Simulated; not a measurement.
# Band-structure calculation, with input and output: Cd2HgTe3

- system: Cd2HgTe3 (6 atoms in the cell)
- method: DFT PBE, scalar-relativistic, plane waves, PAW, no spin polarisation

The structure was made by a generator, so it may or may not be a known phase. Figures and captions count atoms from 1; the log counts them from 0 in places.

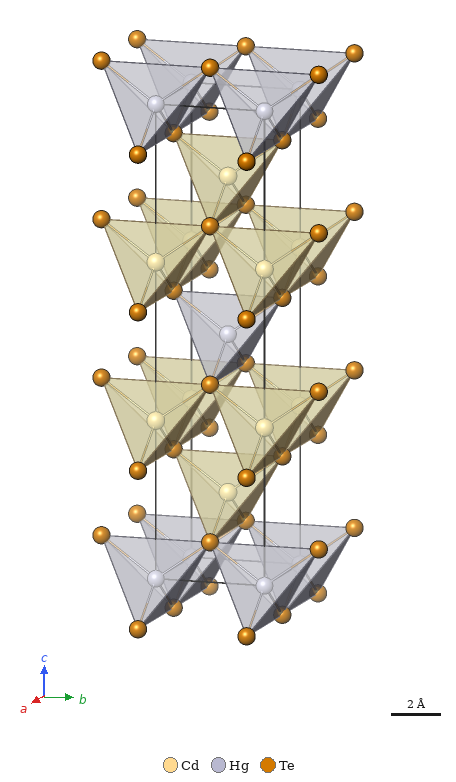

Figure 1. The input geometry (polyhedral view of the cell 2 times as large as that of the calculation, set on its symmetry axes, seen slightly off an axis; polyhedra are completed across the faces of the cell). An atom can appear more than once, as a periodic image.

### Summary

```tsv
quantity	value
outcome	converged
space group (tolerance 0.01 Å)	I-4m2 (119)
electrons treated	108
free energy	−51264.4111 eV
Fermi energy	6.982 eV
gap on the k-point mesh	0.06 eV by band count, under the smearing
pressure	−0.03 GPa
largest force (length of the vector)	0.002 eV/Å
hardware	4 threads of Intel Xeon (Granite Rapids), 160 GiB of memory available, shared host
wall time	2 min (CPU time 7.2 min)
peak memory	3 GiB
```

Spin–orbit coupling is left out, which matters for Hg.

### The input
```yaml
crystal:
  lattice:
    - [-2.346165, 2.346165, 9.93337]
    - [2.346165, -2.346165, 9.93337]
    - [2.346165, 2.346165, -9.93337]
  atoms:
    - { symbol: Cd, position: [0.666856, 0.666856, 0.0] }
    - { symbol: Cd, position: [0.333144, 0.333144, 0.0] }
    - { symbol: Hg, position: [0.0, 0.0, 0.0] }
    - { symbol: Te, position: [0.583949, 0.083949, 0.5] }
    - { symbol: Te, position: [0.25, 0.75, 0.5] }
    - { symbol: Te, position: [0.916051, 0.416051, 0.5] }
basis:
  ecutwfc: 420
kpoints:
  mp_grid: { grid: [12, 12, 12] }
  band_path:
    path:
      - [[0.0, 0.0, 0.0], [0.0, 0.0, 0.5], [0.25, 0.25, 0.25], [0.0, 0.5, 0.0], [0.0, 0.0, 0.0], [0.5, 0.5, -0.5], [0.26394646, 0.73605354, -0.26394646]]
      - [[-0.26394646, 0.26394646, 0.26394646], [0.0, 0.0, 0.0]]
      - [[0.0, 0.0, 0.5], [-0.02789291, 0.02789291, 0.5]]
      - [[0.5, 0.5, -0.02789291], [0.5, 0.5, -0.5]]
    npoints: 14
hamiltonian:
  xc: pbe
scf:
  occupations: { method: gaussian, width: 0.1 }
  n_extra_bands: 15
output:
  forces: true
  stress: true
  eigenvalues: true
  populations: true
  dos: { projected: true, de: 0.02, nscf_kmesh: { grid: [15, 15, 15] } }
  bader: true
  write_density: true
  write_potential: true
  elf: true
  volumetric_format: npy
```

Launch command:
```bash
dft run input.yaml --threads 4 --pin off --max-ram 8192MiB --backend cpu --events-out ev --progress --plain --runs-dir out
```

### Log
```
basis.fft_grid_basis auto: the FFT boxes are laid along the combinations [[1, -1, 0], [0, 1, 0], [1, 0, 1]] of the cell's own vectors, 6.636, 10.473 and 4.692 Å long. The dense box has 45×72×32 points. Along the cell's own vectors, as sized, it would have 72×72×72, 3.60 times as many. Of the 8 symmetry operations that the crystal satisfies within crystal.symmetry.tolerance (time reversal apart; of a slab, those that keep its plane) the dense box along the cell's own vectors carries 8, and the one as laid loses 7 of those. basis.fft_grid_basis: typed keeps the cell's own vectors: state it where this run's energies or levels are differenced outside the engine with another run's, or held beside a run that keeps those vectors. Those combinations have planes normal to reciprocal vector 3, as the cell's own vectors have. Each planar average written beside output.write_density, output.write_potential has a row for each plane of the box: 32. The volumetric files lie along those combinations, not along the cell's own vectors: a cube or XSF file states them, and fields.json those of NumPy files.
scf.n_extra_bands = 15 over 54 filled bands (N_el = 108.0): the run solves 69 bands
Engine: dft, x86_64-unknown-linux-gnu
Pseudopotentials: kind: paw
Pseudopotential: Cd, paw, valence charge 20, recommended cutoff 420 eV (normal), Cd.paw
Pseudopotential: Hg, paw, valence charge 20, recommended cutoff 420 eV (normal), Hg.paw
Pseudopotential: Te, paw, valence charge 16, recommended cutoff 420 eV (normal), Te.paw
Functional definition: PBE
  parameter kappa = 0.804
  parameter beta = 0.06672455060314922
  exchange = pbe_x(kappa = kappa, mu = beta*pi^2/3)
  correlation = pbe_c(beta = beta)
Crystal: 6 atoms, lattice volume = 218.713 Å³
Basis set: ecut = 420 eV, 4265 PW (Γ), FFT grids on a1−a2, a2, a1+a3, exchange–correlation on 90×144×64 points (8 copies of the dense FFT grid, shifted against one another)
Bands: 69, of which v1, the nominal top of the filled ones, is band 54 counted from 1 (53 counted from 0)
Symmetry: 8 space group operations
Space group: I-4m2 (ITA 119), of the structure as read, at distance tolerance 6.0e-5 Å
k-points: 163 of 1728 (time reversal used)
Non-local potential: Cd, projectors of the file, l = 0: 3, l = 1: 2, l = 2: 2, l = 3: 1
Non-local potential: Hg, projectors of the file, l = 0: 3, l = 1: 2, l = 2: 2, l = 3: 1
Non-local potential: Te, projectors of the file, l = 0: 2, l = 1: 2, l = 2: 2, l = 3: 2
PAW form: soft (Blöchl's): semilocal exchange-correlation on the pseudo side does not see the compensation charge
PAW one-centre angular grid: Cd, 590 points (default); XC on 64 Gauss nodes
PAW one-centre angular grid: Hg, 590 points (default); XC on 64 Gauss nodes
PAW one-centre angular grid: Te, 590 points (default); XC on 64 Gauss nodes
Initial density: superposition of atomic densities (neutral atoms: chi_scale 0, normalization atom), corrected by the library's trained network
Initial wavefunctions: pseudopotential atomic-orbital guess
Functional: x = pbe(κ = 0.804, μ = 0.2195149727645171), c = pbe(β = 0.06672455060314922)
SCF iter   1: F=—  HF=-51264.411180 eV  |F-HF|=—  |Δ(HF+E_count)|=         —  Δρ=1.23e-3  dr2=8.56e-3  ethr=1.77e-3  ⟨swp⟩=7.4  Hψ=46623  notcnv=0  defer=323
preconditioner: auto → Resta (q_TF=auto, 2.426 Å⁻¹)  ε∞=3.6  [insulator: Δε(μ)=0.305 eV  Ē_g=11.507 eV  σ=0.100 eV  W_gap=0.84  n_scr=50 (ndim 8)  ℏωp=18.5 eV  f_vac=0.207  D(μ)=0.04/eV (n_scr^D=0)  ε∞_Penn≈3.6]
SCF iter   2: F=—  HF=-51264.410886 eV  |F-HF|=—  |Δ(HF+E_count)|=   2.95e-4  Δρ=7.73e-4  dr2=3.03e-3  ethr=7.93e-6  ⟨swp⟩=2.0  Hψ=17440  notcnv=0  defer=418
SCF iter   3: F=—  HF=-51264.410866 eV  |F-HF|=—  |Δ(HF+E_count)|=   1.96e-5  Δρ=3.36e-4  dr2=2.45e-4  ethr=2.81e-6  ⟨swp⟩=2.0  Hψ=14231  notcnv=0  defer=418
SCF iter   4: F=—  HF=-51264.410852 eV  |F-HF|=—  |Δ(HF+E_count)|=   1.46e-5  Δρ=1.15e-4  dr2=4.90e-5  ethr=2.27e-7  ⟨swp⟩=2.2  Hψ=16404  notcnv=0  defer=418
SCF iter   5: F=—  HF=-51264.411054 eV  |F-HF|=—  |Δ(HF+E_count)|=   2.02e-4  Δρ=5.32e-5  dr2=9.27e-6  ethr=4.54e-8  ⟨swp⟩=2.0  Hψ=14102  notcnv=0  defer=418
SCF iter   6: F=—  HF=-51264.411066 eV  |F-HF|=—  |Δ(HF+E_count)|=   1.23e-5  Δρ=1.71e-5  dr2=7.77e-7  ethr=8.58e-9  ⟨swp⟩=2.0  Hψ=18144  notcnv=0  defer=418
SCF iter   7: F=—  HF=-51264.411067 eV  |F-HF|=—  |Δ(HF+E_count)|=   9.32e-7  Δρ=6.49e-6  dr2=1.06e-7  ethr=7.20e-10  ⟨swp⟩=2.0  Hψ=18144  notcnv=0  defer=418
SCF iter   8: F=-51264.411067 eV  HF=-51264.411067 eV  |F-HF|=6.40e-10  |Δ(HF+E_count)|=   1.30e-7  Δρ=2.32e-6  dr2=1.60e-8  ethr=9.26e-11  ⟨swp⟩=16.0  Hψ=81861  notcnv=0
SCF 1 converged in 8 iterations: F = -51264.411067 eV  dr2 = 1.60e-8
  greatest PAW one-centre occupation: 1.000 electrons in one spin orbital (limit 2), on the Hg atom at site 2 (counted from 0), in its partial waves of l = 0
NSCF: frozen V_eff on 130 k-points
NSCF: frozen V_eff on 288 k-points
SCF converged after 8 iterations
Free energy (F): -51264.411067 eV
Harris-Foulkes:  -51264.411067 eV  (|F-HF|=6.40e-10)
Internal energy: -51264.410887 eV  (E = F + TS)
E sigma→0 (E₀):  -51264.410977 eV
Entropy (-TS):   -0.000180 eV (-0.030 meV/atom)
Fermi energy:    6.982038 eV
--- Per-component energies (eV) ---
  E_band       = -2438.308313
  E_kinetic    = 2151.770593
  E_local      = -16105.962403  (includes V_loc(G=0)·N_el)
  E_nonlocal   = -791.157794
  E_hartree    = 7992.454939
  E_xc         = -944.722434
  E_vxc        = -1015.160694  (∫ρ·V_xc dr)
  E_paw        = -32098.779832  (= ΣΔE_a)
  E_vpaw       = -2662.712927  (= ΣTr[D̂ρ^β])
  E_aug_tail   = 0.000422  (compensation charges beyond the density's cutoff)
  E_ewald      = -11468.014378
  E_smearing   = -0.000180  (= −TS)
  E_closure    = 0.000000  (closes the sum)
  Σ components = -51264.411067   (vs F -51264.411067, Δ=0.00e0)
--- Forces (eV/Å), atoms counted from 1 ---
  atom   1  Cd    -0.00000000     0.00000000     0.00050780
  atom   2  Cd    -0.00000000    -0.00000000    -0.00050780
  atom   3  Hg    -0.00000000    -0.00000000     0.00000000
  atom   4  Te     0.00000000     0.00000000     0.00249862
  atom   5  Te     0.00000000     0.00000000    -0.00000000
  atom   6  Te     0.00000000     0.00000000    -0.00249862
  max |Σ_I F_I| component: 1.34e-16 eV/Å
--- Stress (GPa, compression-positive) ---
       -0.034203      -0.000000       0.000000
       -0.000000      -0.034203       0.000000
        0.000000       0.000000      -0.020283
  P = ⅓ Tr σ = -0.0296 GPa (-0.296 kbar)
--- Band table (eV; the first three rows and the last of 163) ---
  k-point 0: bands = ["-107.4626", "-95.2297", "-95.2297", "-56.2918", "-56.2918", "-56.2917", "-56.2917", "-56.2912", "-56.2912", "-55.9218", "-55.9196", "-55.9196", "-29.2769", "-29.2767", "-29.2765", "-29.2765", "-29.2592", "-29.2590", "-29.2516", "-29.2516", "-29.2468", "-29.2468", "-29.1570", "-29.1565", "-29.1565", "-29.1509", "-29.1508", "-4.1710", "-3.7805", "-3.7702", "-1.3013", "-1.3013", "-1.2337", "-1.2337", "-1.2332", "-1.1603", "-1.1425", "-1.1099", "-1.0970", "-0.9645", "0.3417", "0.3417", "0.5018", "0.5482", "0.6685", "3.0280", "3.5980", "5.4016", "5.4016", "5.5116", "5.5116", "6.8649", "6.8697", "6.8697", "6.9299", "9.2367", "9.5237", "9.8989", "10.0234", "11.4265", "11.4265", "11.4274", "13.7954", "14.0433", "14.0450", "14.0918", "14.0918", "14.1319", "14.1319"]
  k-point 1: bands = ["-107.4626", "-95.2297", "-95.2297", "-56.2918", "-56.2918", "-56.2917", "-56.2917", "-56.2912", "-56.2912", "-55.9218", "-55.9196", "-55.9196", "-29.2769", "-29.2767", "-29.2766", "-29.2765", "-29.2592", "-29.2590", "-29.2516", "-29.2516", "-29.2467", "-29.2467", "-29.1570", "-29.1565", "-29.1565", "-29.1509", "-29.1508", "-4.1372", "-3.7714", "-3.7625", "-1.2976", "-1.2890", "-1.2534", "-1.2400", "-1.1940", "-1.1560", "-1.1377", "-1.1118", "-1.1006", "-0.9411", "0.3406", "0.3514", "0.5372", "0.5568", "0.6607", "2.9445", "3.5048", "5.2485", "5.3204", "5.4787", "5.5328", "5.9548", "6.7014", "6.7065", "7.8696", "9.4406", "9.7526", "10.1470", "10.2831", "11.1092", "11.6673", "11.6706", "13.0103", "13.0375", "14.0844", "14.1122", "14.4349", "14.7308", "14.8107"]
  k-point 2: bands = ["-107.4626", "-95.2297", "-95.2297", "-56.2918", "-56.2918", "-56.2917", "-56.2917", "-56.2912", "-56.2912", "-55.9218", "-55.9196", "-55.9196", "-29.2768", "-29.2767", "-29.2766", "-29.2765", "-29.2592", "-29.2591", "-29.2517", "-29.2516", "-29.2467", "-29.2467", "-29.1569", "-29.1565", "-29.1565", "-29.1509", "-29.1509", "-4.0441", "-3.7466", "-3.7416", "-1.2851", "-1.2567", "-1.2546", "-1.2449", "-1.1476", "-1.1356", "-1.1265", "-1.1181", "-1.1104", "-0.8845", "0.3505", "0.3835", "0.5808", "0.6211", "0.6381", "2.7446", "3.2880", "4.8994", "4.9632", "4.9859", "5.5967", "5.7086", "6.3116", "6.3151", "8.7039", "9.7617", "10.1127", "10.5725", "10.9134", "11.0727", "12.1491", "12.1931", "12.2957", "12.3034", "14.0098", "14.0156", "14.1358", "14.8958", "14.8965"]
  k-point 162: bands = ["-107.4626", "-95.2297", "-95.2297", "-56.2918", "-56.2918", "-56.2917", "-56.2917", "-56.2912", "-56.2912", "-55.9218", "-55.9196", "-55.9196", "-29.2769", "-29.2767", "-29.2765", "-29.2765", "-29.2592", "-29.2590", "-29.2516", "-29.2516", "-29.2468", "-29.2468", "-29.1571", "-29.1565", "-29.1565", "-29.1509", "-29.1508", "-4.0906", "-3.9814", "-3.6528", "-1.3006", "-1.3006", "-1.2565", "-1.2347", "-1.2347", "-1.1726", "-1.1345", "-1.1098", "-1.0970", "-0.9270", "0.3426", "0.3426", "0.5375", "0.5766", "0.6685", "2.4977", "4.7173", "5.1047", "5.1047", "5.2425", "6.2045", "6.2045", "6.4078", "6.4078", "8.5165", "9.0234", "9.3625", "9.6008", "10.5213", "10.6034", "12.2844", "12.2844", "12.3061", "12.3061", "14.1370", "14.1503", "15.1283", "15.5760", "15.5760"]
--- Löwdin populations: 6 sites ---
  site symbol       q [e]
     0     Cd     18.8818
     1     Cd     18.8818
     2     Hg     19.0590
     3     Te     16.8142
     4     Te     16.9066
     5     Te     16.8142
  spilling = 0.005947 (of n_electrons = 108.000000)
--- Bader charges: 6 sites ---
  site symbol  charge [e]  shift [e]
     0     Cd      0.5195     0.0005
     1     Cd      0.5195     0.0005
     2     Hg      0.1448     0.0000
     3     Te     -0.3313     0.0003
     4     Te     -0.5212     0.0005
     5     Te     -0.3313     0.0003
  estimated error of the sums over rays = 3.7e-4 e
```

### File bader_charges.tsv
```
# site	symbol	x_ang	y_ang	z_ang	partial_charge_e	electrons	volume_ang3	relative_density_drop	shared_charge_e	partial_wave_shift_e
# quadrature_error_electrons = 3.7e-4
0	Cd	0.0000	0.0000	13.2483	0.51947	47.48053	26.65	-	0.51947	0.00050
1	Cd	0.0000	0.0000	6.6185	0.51946	47.48054	26.65	-	0.51946	0.00050
2	Hg	0.0000	0.0000	0.0000	0.14482	79.85518	31.74	-	0.14482	0.00000
3	Te	0.0000	2.3462	1.6678	-0.33129	52.33129	43.58	-	-0.33129	0.00026
4	Te	2.3462	0.0000	4.9667	-0.52118	52.52118	45.92	-	-0.52118	0.00048
5	Te	0.0000	2.3462	8.2656	-0.33129	52.33129	43.58	-	-0.33129	0.00026
```

### File populations.tsv
```
# site	symbol	l	j	q
# orbitals = lowdin
# n_electrons = 108.000000
# spilling = 0.005947
0	Cd	0_4S	-	1.996778
0	Cd	0_5S	-	0.900967
0	Cd	1_4P	-	5.999316
0	Cd	2_4D	-	9.984730
1	Cd	0_4S	-	1.996778
1	Cd	0_5S	-	0.900967
1	Cd	1_4P	-	5.999316
1	Cd	2_4D	-	9.984730
2	Hg	0_5S	-	1.992524
2	Hg	0_6S	-	1.100718
2	Hg	1_5P	-	5.999025
2	Hg	2_5D	-	9.966714
3	Te	0_5S	-	1.923943
3	Te	1_5P	-	4.890817
3	Te	2_4D	-	9.999488
4	Te	0_5S	-	1.911183
4	Te	1_5P	-	4.996033
4	Te	2_4D	-	9.999419
5	Te	0_5S	-	1.923943
5	Te	1_5P	-	4.890817
5	Te	2_4D	-	9.999488
```

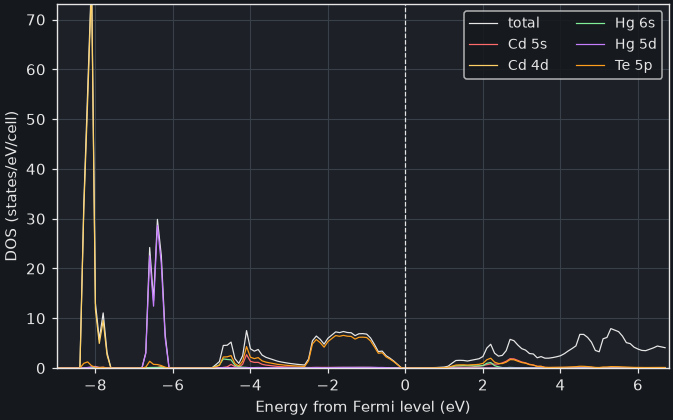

Figure 2. Density of states (projected on Löwdin-orthogonalised atomic shells), with energies from the Fermi level.

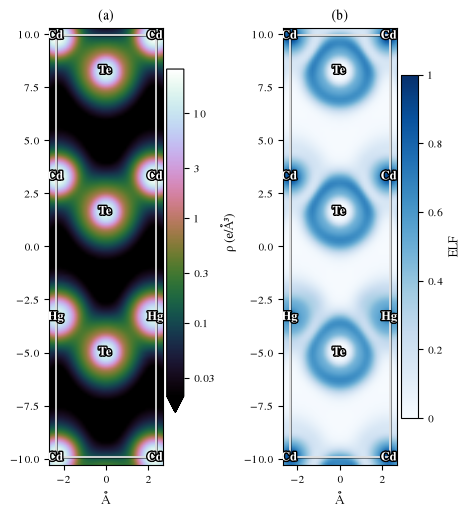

Figure 3. (a) valence electron density; (b) ELF on the (010) plane of the conventional cell. Cd–Te (2.87 Å): ρ is about 0.32 e/Å³ halfway; the ELF peaks at about 0.70 in the valence shell of Te, 1.2 Å from its nucleus, and drops to about 0.15 between the two atoms. Hg–Te (2.88 Å): the density is about 0.34 e/Å³ at the midpoint; the ELF peaks at about 0.60 in the valence shell of Te, 1.2 Å from its nucleus, and drops to about 0.25 between the two atoms. Away from the nuclei the density in this plane falls to 0.005 e/Å³ at its lowest. The strong features right at Cd and Hg lie inside the PAW spheres (semicore, d or f shells) and say nothing about bonding. Core electrons are frozen (PAW), so the fields are smoothed inside the atomic spheres.

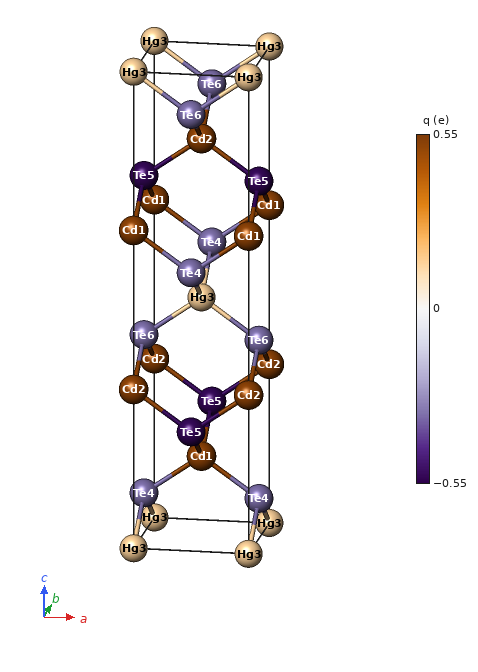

Figure 4. Bader charges, as the colour of each atom (ball-and-stick view of the cell 2 times as large as that of the calculation, set on its symmetry axes, seen slightly off an axis; atoms are numbered from 1 in the order of the input). By element: Cd +0.52, Hg +0.14 and Te −0.52 to −0.33 e.
